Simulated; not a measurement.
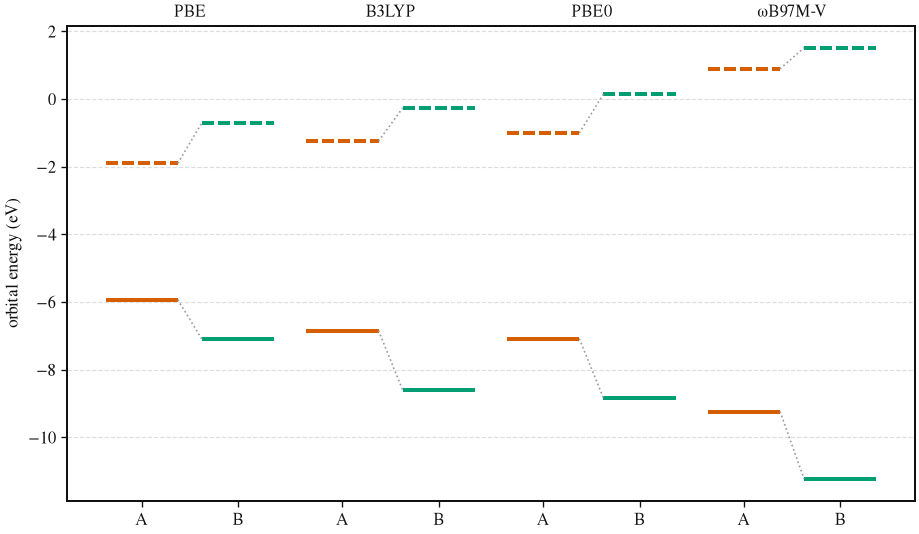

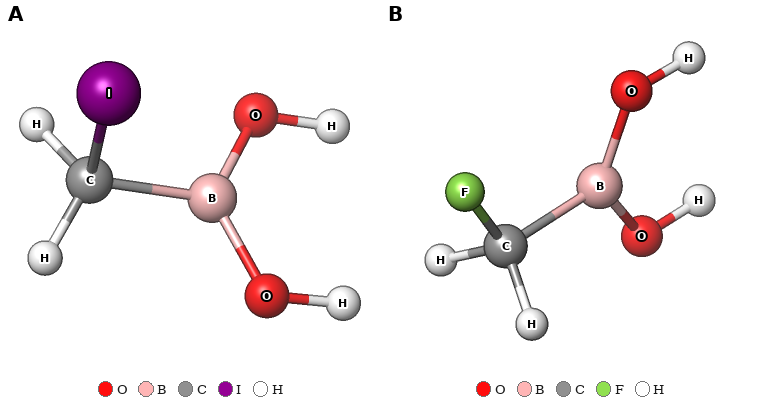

One change: A, CH₄BIO₂ (SMILES OB(O)CI), becomes B, CH₄BFO₂ (SMILES OB(O)CF). I on C is replaced by F. HOMO (solid) and LUMO (dashed) computed in def2-TZVPP at PBE0-D4/def2-TZVP geometries, both minima by their frequencies, gas phase. Empty levels above zero depend strongly on the basis.

What does the change do to HOMO and LUMO?

Answer. PBE: the HOMO falls by 1.17 eV, the LUMO rises by 1.20 eV, and the separation goes from 4.03 to 6.40 eV. B3LYP: the HOMO falls by 1.75 eV, the LUMO rises by 0.98 eV, and the separation goes from 5.60 to 8.33 eV. PBE0: the HOMO falls by 1.75 eV, the LUMO rises by 1.15 eV, and the separation goes from 6.08 to 8.98 eV. ωB97M-V: the HOMO falls by 2.00 eV, the LUMO rises by 0.62 eV, and the separation goes from 10.13 to 12.75 eV.

Do the functionals agree on the effect?

Answer. They agree on the direction for both levels; the HOMO shift lies between −2.00 and −1.17 eV and the LUMO shift between 0.62 and 1.20 eV, while the separations themselves differ by up to 6.4 eV between functionals.

Note: core potentials past krypton; spin-orbit coupling is left out, and with I it can shift these values; one conformer of each flexible molecule.
